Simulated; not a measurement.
# SiH2SO (SMILES O[Si]S) at 6 levels

Aim: a comparison of 6 runs (B2PLYP/STO-3G, BHLYP/STO-3G, PBE0/STO-3G, CCSDT(Q)/STO-3G, CCSDTQ/STO-3G, CCSD(T)/STO-3G) of SiH2SO. 

The calculation is run with an electronic-structure code.

75 further runs of the same task are left out: 3 that didn't finish, 72 set aside as unsound or not needed.

## 1. The molecule

SiH2SO has 5 atoms, charge 0, and is taken as a singlet. SMILES: `O[Si]S`. The S3–Si2 distance was set to 5.440 Å, away from the relaxed value. At this shape a bond of the SMILES string is far longer than usual.

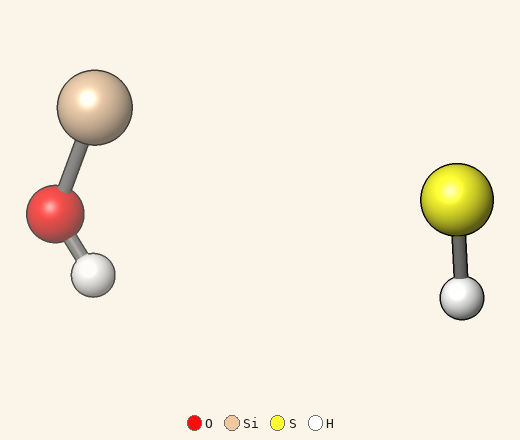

Viewed from a chosen angle; oxygen red, silicon light orange, sulfur yellow, hydrogen white.

## 2. The energy at B2PLYP/STO-3G (run 1)

Input file in.yaml:

```yaml
crystal:
  periodic: [false, false, false]
  atoms:
    - symbol: O
      position_ang: [-4.381485, -0.909853, -0.985507]
    - symbol: Si
      position_ang: [-4.143585, 0.700347, -0.739207]
    - symbol: S
      position_ang: [1.167700, 1.118600, 0.360300]
    - symbol: H
      position_ang: [-3.676185, -1.559053, -0.926907]
    - symbol: H
      position_ang: [1.523000, -0.176500, 0.270700]
basis:
  gaussian: {orbitals: STO-3G}
magnetization: {spin_polarized: false, initial_magnetization: 0}
hamiltonian: {xc: {name: B2PLYP}}
correlation: {frozen_orbitals: {H: 0, O: 1, S: 5, Si: 5}}
accuracy: high
```

Launch:

```
$ dft run in.yaml --threads 1 --pin off --max-ram 2610MiB --events-out events.jsonl --progress --plain --runs-dir runs
```

Log:

```text
Warning: RAYON_NUM_THREADS=1 ignored (pool sized by the plan → 1); use --threads N
Functional definition: B2PLYP
  name "B2PLYP"
  parameter a = 0.53
  parameter c = 0.27
  exchange = (1 - a)*b88_x + a*exact_x
  correlation = (1 - c)*lyp_c + c*(mp2_os + mp2_ss)
394 factors; integrals over basis functions are off by at most 3.2e-8 eV
mean field evaluation 1: about -20528.1567 eV, gradient 2.5e1 eV
mean field evaluation 2: about -20528.1661 eV, gradient 2.5e1 eV
mean field evaluation 4: about -20529.4595 eV, gradient 1.8e1 eV
mean field evaluation 8: about -20432.7832 eV, gradient 4.4e1 eV
mean field evaluation 16: about -20533.6012 eV, gradient 2.2e-2 eV
mean field evaluation 32: about -20533.6012 eV, gradient 1.1e-2 eV
mean field evaluation 64: about -20518.2627 eV, gradient 2.1e1 eV
mean field -20533.60117431 eV, -754.5959249810 hartree, gradient 1.3e-8 eV, S^2 0.000000; 4 other end points of the search recorded, 0 dependent functions left out; unrestricted orbitals would lower it
11 core orbitals not correlated: weight in the atoms' cores, before any rotation towards them, 1.000 or more for the frozen orbitals, at most 0.000 for the correlated occupied ones
reference -20533.60119765 eV, -754.5959258389 hartree; 9, 9 occupied and 5, 5 virtual orbitals, 394 factors
second order -12.01000560 eV of doubles, -0.00000000 eV of singles
Total energy: -20536.84389916 eV, -754.7150929215 hartree
```

Run time: 2.7 s. Hardware: 1 thread of Arm Neoverse V2, shared host; peak memory 0.1 GiB.

## 3. The energy at BHLYP/STO-3G (run 2)

Input file molecule.yaml:

```yaml
crystal:
  periodic: [false, false, false]
  atoms:
    - symbol: O
      position_ang: [-4.381485, -0.909853, -0.985507]
    - symbol: Si
      position_ang: [-4.143585, 0.700347, -0.739207]
    - symbol: S
      position_ang: [1.167700, 1.118600, 0.360300]
    - symbol: H
      position_ang: [-3.676185, -1.559053, -0.926907]
    - symbol: H
      position_ang: [1.523000, -0.176500, 0.270700]
basis:
  gaussian: {orbitals: STO-3G}
accuracy: high
hamiltonian: {xc: {name: BHLYP}}
```

Launch:

```
$ dft run molecule.yaml --threads 1 --pin off --max-ram 2610MiB --events-out events.jsonl --progress --plain --runs-dir runs
```

Log:

```text
Warning: RAYON_NUM_THREADS=1 ignored (pool sized by the plan → 1); use --threads N
Functional definition: BHLYP
  name "BHLYP"
  parameter a = 0.5
  exchange = (1 - a)*b88_x + a*exact_x
  correlation = lyp_c
394 factors; integrals over basis functions are off by at most 3.2e-8 eV
mean field evaluation 1: about -20539.4635 eV, gradient 2.5e1 eV
mean field evaluation 2: about -20441.6357 eV, gradient 4.9e1 eV
mean field evaluation 4: about -20541.4856 eV, gradient 9.9e0 eV
mean field evaluation 8: about -20444.7039 eV, gradient 4.3e1 eV
mean field evaluation 16: about -20545.0098 eV, gradient 1.7e-2 eV
mean field evaluation 32: about -20545.0045 eV, gradient 3.3e-1 eV
mean field -20545.00975668 eV, -755.0151826502 hartree, gradient 9.7e-9 eV, S^2 0.000000; 4 other end points of the search recorded, 0 dependent functions left out
reference -20545.00978158 eV, -755.0151835651 hartree; 20, 20 occupied and 5, 5 virtual orbitals, 394 factors
Total energy: -20545.00978158 eV, -755.0151835651 hartree
```

Wall time 1.8 s (1 thread of Arm Neoverse V2, shared host); peak memory 0.099 GiB.

Runs 3 to 5 aren't shown in full; the table further down has their settings and results.

## 4. A single-point energy at CCSD(T)/STO-3G (run 6)

Input file run.yaml:

```yaml
crystal:
  periodic: [false, false, false]
  atoms:
    - {symbol: O, position_ang: [-4.381485, -0.909853, -0.985507]}
    - {symbol: Si, position_ang: [-4.143585, 0.700347, -0.739207]}
    - {symbol: S, position_ang: [1.167700, 1.118600, 0.360300]}
    - {symbol: H, position_ang: [-3.676185, -1.559053, -0.926907]}
    - {symbol: H, position_ang: [1.523000, -0.176500, 0.270700]}
basis:
  gaussian:
    orbitals: STO-3G
correlation:
  method: ccsd_t
  frozen_orbitals: {H: 0, O: 1, S: 5, Si: 5}
accuracy: high
scf:
  omitted_lower_state_checks: [cluster_reference, increment]
```

Launch:

```
$ dft run run.yaml --threads 1 --pin off --max-ram 2610MiB --events-out events.jsonl --progress --plain --runs-dir runs
```

Log:

```text
Warning: RAYON_NUM_THREADS=1 ignored (pool sized by the plan → 1); use --threads N
[... 13 lines left out ...]
11 core orbitals not correlated: weight in the atoms' cores, before any rotation towards them, 1.000 or more for the frozen orbitals, at most 0.000 for the correlated occupied ones
[... 74 lines left out ...]
WARN: these amplitudes may be one of several solutions (largest doubles amplitude 1.23, level shift 10.33 eV)
Total energy: -20511.36775703 eV, -753.7788619665 hartree
Checks for a lower state left out: cluster_reference, increment
```

It took 0.3 s on 1 thread of Arm Neoverse V2, shared host.

## 5. The series

```csv
run,level,frozen core orbitals,energy (Eh),wall time
1,B2PLYP/STO-3G,11,-754.715093,2.7 s
2,BHLYP/STO-3G,–,-755.015184,1.8 s
3,PBE0/STO-3G,–,-754.741010,2.9 s
4,CCSDT(Q)/STO-3G,11,-753.759016,1.1 s
5,CCSDTQ/STO-3G,11,-753.760647,53 s
6,CCSD(T)/STO-3G,11,-753.778862,0.3 s
```

## 6. What came out

| quantity | value |
| --- | --- |
| run 6: total energy | -753.77886 Eh |
| run 6: correlation energy (11 core orbitals frozen) | -287.8 mEh |
| run 6: (T) correction | -26.27 mEh |
| run 6: T1 diagnostic | 0.122 |

**Reading.** Totals of different functionals can't be ranked against each other. In run 6 the T1 diagnostic is large, so a single reference may not serve. In runs 1, 4, 5, 6 the log says that unrestricted orbitals would lower the reference, so the values rest on an unstable closed-shell determinant (other closed-shell runs at this shape may share the fault). In runs 1, 2, 3, 4, 5, 6 the basis is minimal, so the values are rough. In runs 1, 2, 3, 6 a closed-shell determinant meets a far-stretched bond, which it describes badly. All runs together took 62 s, the longest 53 s.
